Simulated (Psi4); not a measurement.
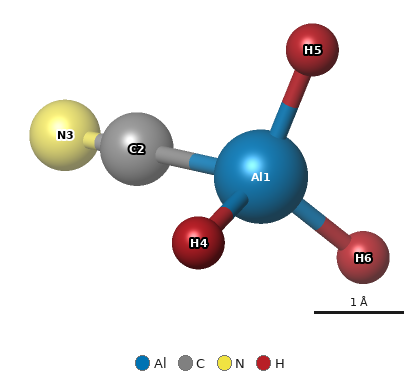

*The structure as given in the input (ball-and-stick view, seen at a tilt; atoms are numbered from 1 in the order of the input). Sticks mark near contacts.*

Bond lengths as drawn: Al–C 2.03 Å, Al–H 1.61 to 1.62 Å and C–N 1.16 Å.

# Run report: CH$_{3}$AlN (charge −1), energy and gradient calculation

- system: CH$_{3}$AlN, charge −1, SMILES [H][Al-]([H])([H])[C]#N
- method: M06-L/aug-cc-pwCVTZ, RKS (Psi4 1.11)

The geometry comes from this level: GFN2-xTB.

The input (job.json)
```
{
 "schema_name": "qcschema_input",
 "schema_version": 1,
 "molecule": {
  "schema_name": "qcschema_molecule",
  "schema_version": 2,
  "symbols": ["Al", "C", "N", "H", "H", "H"],
  "geometry": [-0.0131147, 0.01494773, -1.17242388, 0.00674632, -0.0158926, 2.65589668, 0.05550126, -0.06366487, 4.84480425, 2.88608422, 0.04270781, -2.11851527, -1.48700659, 2.52592132, -2.09228587, -1.44822941, -2.50403829, -2.11749481],
  "molecular_charge": -1,
  "molecular_multiplicity": 1
 },
 "driver": "gradient",
 "model": {
  "method": "m06-l",
  "basis": "aug-cc-pwCVTZ"
 },
 "keywords": {
  "scf_type": "disk_df"
 }
}
```

Hardware: 1 thread of AMD EPYC (Zen 3), 24 GiB of memory available, shared host.

Launched with:
```bash
psi4 --qcschema job.json -n 1 --memory 1600MB
```

Log
```
Psi4 1.11 release

gradient() will perform analytic gradient computation.

   => Loading Basis Set <=

    Name: AUG-CC-PWCVTZ
    Role: ORBITAL
    Keyword: BASIS

         ---------------------------------------------------------
                                   SCF
                              RKS Reference
                        1 Threads,   1525 MiB Core
         ---------------------------------------------------------

  ==> Geometry <==

    Molecular point group: c1
    Full point group: C1

    Geometry (in Bohr), charge = -1, multiplicity = 1:

       Center              X                  Y                   Z               Mass
    ------------   -----------------  -----------------  -----------------  -----------------
         AL          -0.021234115119     0.025906969883    -2.274073660557    26.981538530000
         C           -0.001373095119    -0.004933360117     1.554246899443    12.000000000000
         N            0.047381844881    -0.052705630117     3.743154469443    14.003074004430
         H            2.877964804881     0.053667049883    -3.220165050557     1.007825032230
         H           -1.495126005119     2.536880559883    -3.193935650557     1.007825032230
         H           -1.456348825119    -2.493079050117    -3.219144590557     1.007825032230

  Running in c1 symmetry.

  Rotational constants: A =      2.36137  B =      0.14728  C =      0.14728 [cm^-1]
  Rotational constants: A =  70792.17309  B =   4415.47681  C =   4415.24227 [MHz]
  Nuclear repulsion =   74.064801675765494

  Charge       = -1
  Multiplicity = 1
  Electrons    = 30
  Nalpha       = 15
  Nbeta        = 15

  ==> Algorithm <==

  SCF Algorithm Type is DISK_DF.
  DIIS enabled.
  MOM disabled.
  Fractional occupation disabled.
  Guess Type is SAD.
  Energy threshold   = 1.00e-08
  Density threshold  = 1.00e-08
  Integral threshold = 1.00e-12

  ==> Primary Basis <==

  Basis Set: AUG-CC-PWCVTZ
    Blend: AUG-CC-PWCVTZ
    Number of shells: 88
    Number of basis functions: 262
    Number of Cartesian functions: 302
    Spherical Harmonics?: true
    Max angular momentum: 3

  ==> DFT Potential <==

   => LibXC <=

    Version 7.1.2

   => Composite Functional: M06-L <=

    M06-L Meta-GGA XC Functional

    Deriv               =              1
    GGA                 =           TRUE
    Meta                =           TRUE

    Exchange Hybrid     =          FALSE
    MP2 Hybrid          =          FALSE

   => Exchange Functionals <=

    1.0000   XC_MGGA_X_M06_L

   => Correlation Functionals <=

    1.0000   XC_MGGA_C_M06_L

   => LibXC Density Thresholds  <==

    XC_MGGA_C_M06_L:  1.00E-12
    XC_MGGA_X_M06_L:  1.00E-15

   => Molecular Quadrature <=

    Radial Scheme          =       TREUTLER
    Pruning Scheme         =           NONE
    Nuclear Scheme         =       TREUTLER

    Blocking Scheme        =         OCTREE
    BS radius alpha        =              1
    Pruning alpha          =              1
    Radial Points          =             75
    Spherical Points       =            302
    Total Points           =         132469
    Total Blocks           =           1053
    Max Points             =            256
    Max Functions          =            250
    Weights Tolerance      =       1.00E-15

   => Loading Basis Set <=

    Name: (AUG-CC-PWCVTZ AUX)
    Role: JKFIT
    Keyword: DF_BASIS_SCF

  ==> Integral Setup <==

  ==> DiskDFJK: Density-Fitted J/K Matrices <==

    J tasked:                  Yes
    K tasked:                   No
    wK tasked:                  No
    Integrals threads:           1
    Memory [MiB]:              129
    Algorithm:                Disk
    Integral Cache:           NONE
    Schwarz Cutoff:          1E-12
    Fitting Condition:       1E-10

   => Auxiliary Basis Set <=

  Basis Set: (AUG-CC-PWCVTZ AUX)
    Blend: AUG-CC-PVTZ-JKFIT
    Number of shells: 144
    Number of basis functions: 492
    Number of Cartesian functions: 607
    Spherical Harmonics?: true
    Max angular momentum: 4

  Cached 50.0% of DFT collocation blocks in 0.932 [GiB].

  Minimum eigenvalue in the overlap matrix is 4.4665613094E-05.
  Reciprocal condition number of the overlap matrix is 4.6346085511E-06.
    Using symmetric orthogonalization.

  ==> Pre-Iterations <==

  SCF Guess: Superposition of Atomic Densities via on-the-fly atomic UHF (no occupation information).

   -------------------------
    Irrep   Nso     Nmo
   -------------------------
     A        262     262
   -------------------------
    Total     262     262
   -------------------------

  ==> Iterations <==

                           Total Energy        Delta E     RMS |[F,P]|

   @DF-RKS iter SAD:  -336.20333113844538   -3.36203e+02   0.00000e+00
   @DF-RKS iter   1:  -336.92550745889059   -7.22176e-01   2.66882e-03 ADIIS/DIIS
   @DF-RKS iter   2:  -336.79922034403205    1.26287e-01   3.15047e-03 ADIIS/DIIS
   @DF-RKS iter   3:  -337.14174846168976   -3.42528e-01   1.01997e-03 ADIIS/DIIS
   @DF-RKS iter   4:  -337.15999116106252   -1.82427e-02   7.23804e-04 ADIIS/DIIS
   @DF-RKS iter   5:  -337.17573157049389   -1.57404e-02   1.40935e-04 ADIIS/DIIS
   @DF-RKS iter   6:  -337.17635015047807   -6.18580e-04   3.32813e-05 DIIS
   @DF-RKS iter   7:  -337.17638318747129   -3.30370e-05   8.11374e-06 DIIS
   @DF-RKS iter   8:  -337.17638571428955   -2.52682e-06   2.46140e-06 DIIS
   @DF-RKS iter   9:  -337.17638598136301   -2.67073e-07   4.13325e-07 DIIS
   @DF-RKS iter  10:  -337.17638598703093   -5.66791e-09   8.85805e-08 DIIS
   @DF-RKS iter  11:  -337.17638598736011   -3.29180e-10   2.99723e-08 DIIS
   @DF-RKS iter  12:  -337.17638598739507   -3.49587e-11   7.16730e-09 DIIS
  Energy and wave function converged.

  ==> Post-Iterations <==

   Electrons on quadrature grid:
      Ntotal   =   29.9999890237 ; deviation = -1.098e-05

    Orbital Energies [Eh]
    ---------------------

    Doubly Occupied:

       1A    -55.537423     2A    -13.982127     3A     -9.869477
       4A     -3.876794     5A     -2.383822     6A     -2.381505
       7A     -2.381494     8A     -0.670824     9A     -0.267401
      10A     -0.174327    11A     -0.136439    12A     -0.136427
      13A     -0.115242    14A     -0.079801    15A     -0.079695

    Virtual:

      16A      0.102812    17A      0.102830    18A      0.103241
      19A      0.116221    20A      0.153379    21A      0.153523
      22A      0.154760    23A      0.162280    24A      0.162344
      25A      0.175875    26A      0.183847    27A      0.183964
      28A      0.186713    29A      0.194584    30A      0.194647
      31A      0.226460    32A      0.226589    33A      0.245868
      34A      0.255176    35A      0.264946    36A      0.273808
      37A      0.274039    38A      0.291256    39A      0.295102
      40A      0.296715    41A      0.359292    42A      0.360024
      43A      0.363662    44A      0.364313    45A      0.369549
      46A      0.381718    47A      0.396160    48A      0.421326
      49A      0.421990    50A      0.435647    51A      0.455954
      52A      0.455961    53A      0.475843    54A      0.491021
      55A      0.492540    56A      0.512948    57A      0.517798
      58A      0.518564    59A      0.520320    60A      0.532640
      61A      0.533155    62A      0.533977    63A      0.543528
      64A      0.579168    65A      0.581724    66A      0.583343
      67A      0.585467    68A      0.586052    69A      0.652859
      70A      0.669795    71A      0.670016    72A      0.703530
      73A      0.705064    74A      0.707175    75A      0.716834
      76A      0.718083    77A      0.766243    78A      0.798693
      79A      0.799213    80A      0.817905    81A      0.862919
      82A      0.863173    83A      0.903782    84A      0.936637
      85A      0.954712    86A      0.954966    87A      0.987157
      88A      1.007419    89A      1.007649    90A      1.033987
      91A      1.035143    92A      1.062842    93A      1.065081
      94A      1.066078    95A      1.079063    96A      1.079193
      97A      1.085359    98A      1.086404    99A      1.089979
     100A      1.093469   101A      1.142130   102A      1.152312
     103A      1.152557   104A      1.196235   105A      1.198920
     106A      1.199864   107A      1.204104   108A      1.220800
     109A      1.222521   110A      1.247113   111A      1.258936
     112A      1.259150   113A      1.272542   114A      1.278188
     115A      1.307951   116A      1.313921   117A      1.362284
     118A      1.401336   119A      1.463666   120A      1.466828
     121A      1.482604   122A      1.557898   123A      1.558507
     124A      1.636401   125A      1.651020   126A      1.699734
     127A      1.704443   128A      1.737103   129A      1.739052
     130A      1.748859   131A      1.758595   132A      1.844789
     133A      1.852396   134A      1.877505   135A      1.881690
     136A      1.907382   137A      1.910633   138A      1.935787
     139A      1.966508   140A      1.969916   141A      1.995768
     142A      1.998144   143A      2.003856   144A      2.218646
     145A      2.275320   146A      2.278775   147A      2.291227
     148A      2.307733   149A      2.311639   150A      2.437355
     151A      2.437953   152A      2.720564   153A      2.721027
     154A      2.764893   155A      3.031317   156A      3.281642
     157A      3.282318   158A      3.335121   159A      3.339144
     160A      3.395140   161A      3.398539   162A      3.407962
     163A      3.505896   164A      3.522260   165A      3.523304
     166A      3.525829   167A      3.538108   168A      3.613077
     169A      3.614377   170A      3.767866   171A      3.769638
     172A      3.771252   173A      3.884194   174A      3.886988
     175A      3.912362   176A      4.061637   177A      4.138872
     178A      4.146861   179A      4.147628   180A      4.170134
     181A      4.175023   182A      4.176067   183A      4.232037
     184A      4.266597   185A      4.269070   186A      4.286218
     187A      4.355233   188A      4.355350   189A      4.426117
     190A      4.430088   191A      4.516658   192A      4.563265
     193A      4.566980   194A      4.568247   195A      4.607351
     196A      4.703898   197A      4.704691   198A      4.788581
     199A      4.790181   200A      4.794322   201A      4.936723
     202A      4.938752   203A      4.944385   204A      4.953820
     205A      5.067462   206A      5.146275   207A      5.146465
     208A      5.160857   209A      5.181298   210A      5.184682
     211A      5.187386   212A      5.386451   213A      5.434751
     214A      5.437019   215A      5.487736   216A      5.501594
     217A      5.505781   218A      5.688580   219A      5.689003
     220A      5.989212   221A      6.013683   222A      6.014080
     223A      6.541745   224A      7.057917   225A      8.396796
     226A      8.399852   227A      8.520987   228A     10.395914
     229A     10.396080   230A     11.635355   231A     13.039009
     232A     13.040245   233A     13.109468   234A     13.264163
     235A     13.265503   236A     13.460531   237A     14.534219
     238A     14.534492   239A     14.808867   240A     14.808986
     241A     15.141885   242A     15.142845   243A     15.442320
     244A     16.016967   245A     17.850667   246A     21.586953
     247A     21.587450   248A     21.796829   249A     21.797176
     250A     22.724259   251A     31.116691   252A     31.118042
     253A     31.221316   254A     34.042786   255A     49.811636
     256A     49.811761   257A     50.870684   258A     62.306318
     259A     69.566064   260A     69.566160   261A     70.183074
     262A     83.159589

    Final Occupation by Irrep:
              A
    DOCC [    15 ]
    NA   [    15 ]
    NB   [    15 ]

  @DF-RKS Final Energy:  -337.17638598739507

   => Energetics <=

    Nuclear Repulsion Energy =             74.0648016757654943
    One-Electron Energy =                -617.6519827055598171
    Two-Electron Energy =                 238.6710337197683316
    DFT Exchange-Correlation Energy =     -32.2602386773690455
    Empirical Dispersion Energy =           0.0000000000000000
    VV10 Nonlocal Energy =                  0.0000000000000000
    Total Energy =                       -337.1763859873950651

Computation Completed

Properties will be evaluated at   0.000000,   0.000000,   0.000000 [a0]

Properties computed using the SCF density matrix

 Multipole Moments:

 ------------------------------------------------------------------------------------
     Multipole            Electronic (a.u.)      Nuclear  (a.u.)        Total (a.u.)
 ------------------------------------------------------------------------------------

 L = 1.  Multiply by 2.5417464519 to convert [e a0] to [Debye]
 Dipole X            :          0.0223850           -0.0261192           -0.0037342
 Dipole Y            :         -0.0344385            0.0357196            0.0012811
 Dipole Z            :          3.9765144           -3.6686402            0.3078742
 Magnitude           :                                                    0.3078995

 ------------------------------------------------------------------------------------

	total time  =         51 seconds =       0.85 minutes

         ------------------------------------------------------------
                                   SCF GRAD
         ------------------------------------------------------------

  ==> Geometry <==

    Molecular point group: c1
    Full point group: C1

    Geometry (in Bohr), charge = -1, multiplicity = 1:

       Center              X                  Y                   Z               Mass
    ------------   -----------------  -----------------  -----------------  -----------------
         AL          -0.021234115119     0.025906969883    -2.274073660557    26.981538530000
         C           -0.001373095119    -0.004933360117     1.554246899443    12.000000000000
         N            0.047381844881    -0.052705630117     3.743154469443    14.003074004430
         H            2.877964804881     0.053667049883    -3.220165050557     1.007825032230
         H           -1.495126005119     2.536880559883    -3.193935650557     1.007825032230
         H           -1.456348825119    -2.493079050117    -3.219144590557     1.007825032230

  Nuclear repulsion =   74.064801675765494

  ==> Basis Set <==

  Basis Set: AUG-CC-PWCVTZ
    Blend: AUG-CC-PWCVTZ
    Number of shells: 88
    Number of basis functions: 262
    Number of Cartesian functions: 302
    Spherical Harmonics?: true
    Max angular momentum: 3

  ==> DFJKGrad: Density-Fitted SCF Gradients <==

    Gradient:                    1
    J tasked:                  Yes
    K tasked:                   No
    wK tasked:                  No
    Integrals threads:           1
    Memory [MiB]:             1144
    Schwarz Cutoff:          1E-12
    Fitting Condition:       1E-10

   => Auxiliary Basis Set <=

  Basis Set: (AUG-CC-PWCVTZ AUX)
    Blend: AUG-CC-PVTZ-JKFIT
    Number of shells: 144
    Number of basis functions: 492
    Number of Cartesian functions: 607
    Spherical Harmonics?: true
    Max angular momentum: 4

  ==> DFT Potential <==

   => LibXC <=

    Version 7.1.2

   => Composite Functional: M06-L <=

    M06-L Meta-GGA XC Functional

    Deriv               =              1
    GGA                 =           TRUE
    Meta                =           TRUE

    Exchange Hybrid     =          FALSE
    MP2 Hybrid          =          FALSE

   => Exchange Functionals <=

    1.0000   XC_MGGA_X_M06_L

   => Correlation Functionals <=

    1.0000   XC_MGGA_C_M06_L

   => LibXC Density Thresholds  <==

    XC_MGGA_C_M06_L:  1.00E-12
    XC_MGGA_X_M06_L:  1.00E-15

   => Molecular Quadrature <=

    Radial Scheme          =       TREUTLER
    Pruning Scheme         =           NONE
    Nuclear Scheme         =       TREUTLER

    Blocking Scheme        =         OCTREE
    BS radius alpha        =              1
    Pruning alpha          =              1
    Radial Points          =             75
    Spherical Points       =            302
    Total Points           =         132469
    Total Blocks           =           1053
    Max Points             =            256
    Max Functions          =            250
    Weights Tolerance      =       1.00E-15

  -Total Gradient:
     Atom            X                  Y                   Z
    ------   -----------------  -----------------  -----------------
       1        0.000360923883    -0.000496567094     0.004460837623
       2       -0.000379766292     0.000183183031     0.009111475739
       3        0.000175633888    -0.000097271690    -0.008155678999
       4        0.000294085400     0.000089456379    -0.001811987939
       5       -0.000299713914     0.000587742011    -0.001877630481
       6       -0.000103884360    -0.000248036126    -0.001604408278

	total time  =          7 seconds =       0.12 minutes

    Psi4 run time: 0:00:58.30
```

File result.json
```
{
 "driver": "gradient",
 "model": {
  "method": "m06-l",
  "basis": "aug-cc-pwCVTZ"
 },
 "success": true,
 "return_result": [0.0003609238834157433, -0.0004965670944425352, 0.004460837623165181, -0.0003797662916540257, 0.00018318303094934894, 0.009111475739315034, 0.0001756338881615995, -9.727169038439495e-05, -0.008155678998689075, 0.0002940854000005322, 8.945637930922988e-05, -0.001811987938669147, -0.0002997139137906682, 0.0005877420109018719, -0.0018776304814517916, -0.00010388436010618646, -0.00024803612550061693, -0.0016044082776433197],
 "properties": {
  "calcinfo_nbasis": 262,
  "calcinfo_nmo": 262,
  "calcinfo_nalpha": 15,
  "calcinfo_nbeta": 15,
  "calcinfo_natom": 6,
  "nuclear_repulsion_energy": 74.0648016757655,
  "return_energy": -337.17638598739507,
  "return_gradient": [0.0003609238834157433, -0.0004965670944425352, 0.004460837623165181, -0.0003797662916540257, 0.00018318303094934894, 0.009111475739315034, 0.0001756338881615995, -9.727169038439495e-05, -0.008155678998689075, 0.0002940854000005322, 8.945637930922988e-05, -0.001811987938669147, -0.0002997139137906682, 0.0005877420109018719, -0.0018776304814517916, -0.00010388436010618646, -0.00024803612550061693, -0.0016044082776433197],
  "scf_one_electron_energy": -617.6519827055598,
  "scf_two_electron_energy": 238.67103371976833,
  "scf_xc_energy": -32.260238677369045,
  "scf_dipole_moment": [-0.0037341807009622086, 0.0012811055376773517, 0.3078741740172539],
  "scf_total_energy": -337.17638598739507,
  "scf_total_gradient": [0.0003609238834157433, -0.0004965670944425352, 0.004460837623165181, -0.0003797662916540257, 0.00018318303094934894, 0.009111475739315034, 0.0001756338881615995, -9.727169038439495e-05, -0.008155678998689075, 0.0002940854000005322, 8.945637930922988e-05, -0.001811987938669147, -0.0002997139137906682, 0.0005877420109018719, -0.0018776304814517916, -0.00010388436010618646, -0.00024803612550061693, -0.0016044082776433197],
  "scf_iterations": 12
 }
}
```

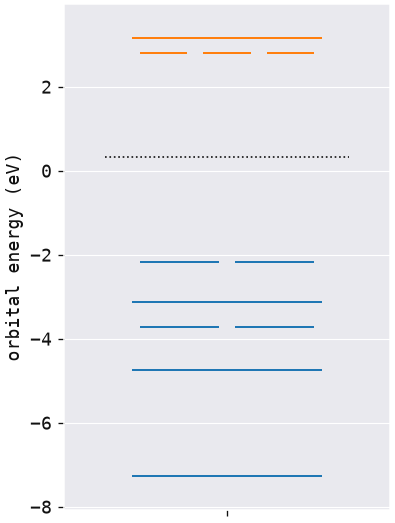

*Orbital energies near the frontier; the dotted line parts filled from empty levels, and levels within 0.02 eV of each other stand side by side.*

Highest filled −2.17 eV, lowest empty 2.80 eV, 4.97 eV apart.

Results in brief

| quantity | value |
| --- | --- |
| outcome | converged |
| total energy | −337.176386 hartree |
| basis functions | 262 |
| largest force | 0.469 eV/Å |
| HOMO | −2.17 eV |
| LUMO | 2.80 eV |
| wall time | 60 s |
| peak memory | 1.4 GiB |
